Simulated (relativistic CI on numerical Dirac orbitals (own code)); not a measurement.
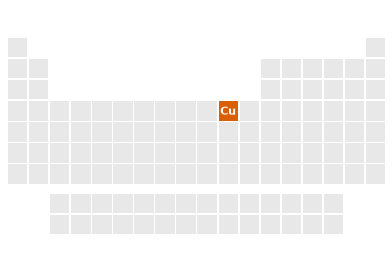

Fig. 1: The place of copper in the periodic table.

**Cu⁶⁺: relativistic CI calculation**

System: Cu⁶⁺.
Method: Dirac-Coulomb-Breit CI, KLI orbitals optimised for each configuration, model QED (radiative potential, 1s self-energy scaled to tabulated hydrogen-like ionisation energies), numerical settings as typed (relativistic CI on numerical Dirac orbitals, in-house).

### The input
```
atom Cu  Z=29  charge=6  electrons=23
nucleus A=63  rms_radius_fm=3.8823
hamiltonian dirac-coulomb  breit=on  qed=on  c_scale=1
orbitals kli  potential=per-configuration
slater_scale 1
correlation none
mixing on
grid step=0.0125 r_max=14.7
scf mixing=0.4 start=green max_iterations=2 tolerance=2e-08 node_fill=0.05
configurations
  [Ar] 3d5
end
```

Hardware: 1 CPU thread, shared host.

The run was one of a batch that the task file lists, launched with:
```bash
python <driver script> task.json out
```

The program writes its results to a structured record and prints no log; tables and figures of this report are taken from that record.

### What the run reported

| quantity | value |
| --- | --- |
| outcome | not converged |

### Diagnosis

The input is odd on purpose: iterations. The run did not meet its convergence test, so its last values are not results. Limits: SCF of 1s2 2s2 2p6 3s2 3p6 3d5 did not converge.
